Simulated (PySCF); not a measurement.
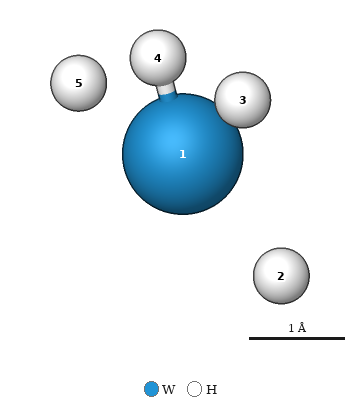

Figure 1. The structure as given in the input (ball-and-stick view, seen at an oblique angle; atoms are numbered from 1 in the order of the input). Sticks mark near contacts. Bond lengths as drawn: H–W 1.10 Å.

# Single-point calculation, with input and output: WH4

System: WH4 (W(H)4), multiplicity 3.
Method: UKS PBE0, W def2-SVP with ECP60, H def2-SVP; non-relativistic Hamiltonian with a scalar-relativistic core potential; density fitting (PySCF 2.14.0).

Some settings of this run were made unusual or wrong on purpose.

What the program printed:
```
init E= -68.69240514715
  HOMO = -0.212067351069  LUMO = -0.140375408773  gap/eV = 1.95084
cycle= 1 E= -68.9766362391613  delta_E= -0.284  |g|= 0.304  |ddm|= 1.89
  HOMO = -0.259700590296  LUMO = -0.118642023325  gap/eV = 3.83840
cycle= 2 E= -68.9761165421137  delta_E= 0.00052  |g|= 0.319  |ddm|= 0.672
  HOMO = -0.270494943137  LUMO = -0.12817764526  gap/eV = 3.87265
cycle= 3 E= -69.0260726105846  delta_E= -0.05  |g|= 0.031  |ddm|= 0.372
  HOMO = -0.263019897268  LUMO = -0.112740049009  gap/eV = 4.08932
cycle= 4 E= -69.0265343190906  delta_E= -0.000462  |g|= 0.0154  |ddm|= 0.0627
  HOMO = -0.263771240794  LUMO = -0.117255058628  gap/eV = 3.98691
cycle= 5 E= -69.0267015683214  delta_E= -0.000167  |g|= 0.00373  |ddm|= 0.027
  HOMO = -0.264299735507  LUMO = -0.116880921899  gap/eV = 4.01147
cycle= 6 E= -69.0267280529918  delta_E= -2.65e-05  |g|= 0.00192  |ddm|= 0.0108
  HOMO = -0.264482523611  LUMO = -0.116930006384  gap/eV = 4.01511
cycle= 7 E= -69.0267380885914  delta_E= -1e-05  |g|= 0.000993  |ddm|= 0.00672
  HOMO = -0.264638553616  LUMO = -0.11700262528  gap/eV = 4.01738
cycle= 8 E= -69.0267461731036  delta_E= -8.08e-06  |g|= 0.000507  |ddm|= 0.00886
  HOMO = -0.264708905597  LUMO = -0.117019609777  gap/eV = 4.01883
cycle= 9 E= -69.0267501435283  delta_E= -3.97e-06  |g|= 0.000346  |ddm|= 0.00699
  HOMO = -0.264775066811  LUMO = -0.11702155207  gap/eV = 4.02058
cycle= 10 E= -69.026752363278  delta_E= -2.22e-06  |g|= 0.00017  |ddm|= 0.00683
  HOMO = -0.264774507535  LUMO = -0.117011051666  gap/eV = 4.02085
cycle= 11 E= -69.0267529438388  delta_E= -5.81e-07  |g|= 5.34e-05  |ddm|= 0.00449
  HOMO = -0.264783999328  LUMO = -0.117010480686  gap/eV = 4.02112
cycle= 12 E= -69.0267529762363  delta_E= -3.24e-08  |g|= 1.1e-05  |ddm|= 0.00117
  HOMO = -0.264784175202  LUMO = -0.117009341724  gap/eV = 4.02116
cycle= 13 E= -69.0267529766749  delta_E= -4.39e-10  |g|= 2.28e-06  |ddm|= 0.000117
  HOMO = -0.264784221896  LUMO = -0.117009441459  gap/eV = 4.02116
```

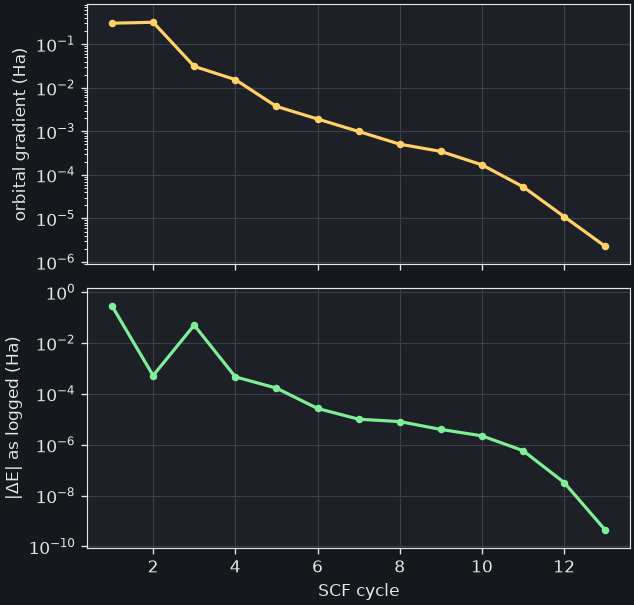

Figure 2. Convergence of the self-consistent field: orbital gradient and size of the energy change against the SCF cycle. The residual falls almost steadily, with no more than small rises.

```
Extra cycle  E= -69.0267529766826  delta_E= -7.72e-12  |g|= 1.82e-06  |ddm|= 7.06e-06
converged SCF energy = -69.0267529766826  <S^2> = 2.007123  2S+1 = 3.0047449
```

This output came from the following input.

The input:
```python
mol = gto.M(atom='''
W      0.17611    -0.17611     0.00000
H      1.67968     0.80740     0.00000
H     -0.24964     1.44829     0.00000
H     -0.88795     0.10278    -0.00000
H     -0.80740    -1.67968    -0.00000''',
    basis={'W': 'def2-SVP', 'H': 'def2-SVP'},
    ecp={'W': 'def2-SVP'},
    charge=0, spin=2)
mf = dft.UKS(mol, xc='PBE0')
mf.grids.atom_grid = (50, 194)  # f atoms: at least (60, 302), unpruned
mf = mf.density_fit()  # W def2-universal-JKFIT, H def2-universal-JKFIT
mf.conv_tol = 1e-08; mf.max_cycle = 66
mf.kernel(dm0)
```

The script is an equivalent of the set-up of the self-consistent field. The run itself was carried out by a driver, which started from the orbitals of the step before it where there was one and computed the further properties.

Launched with:
```bash
OMP_NUM_THREADS=2 python <driver script>
```

Outcome:

- outcome: converged
- total energy: −69.026753 hartree
- ⟨S²⟩: 2.007
- largest force (length of the vector): 36.204 eV/Å
- dipole moment: 1.03 D
- hardware: 2 threads of Intel Xeon @ 2.70GHz, 189 GiB of memory available, shared host
- wall time: 2.2 s (CPU time 4.4 s)
- peak memory: 1.4 GiB

Some settings of this run were drawn to be unusual or wrong. It converged; results that depend on the unusual settings are not reference values.
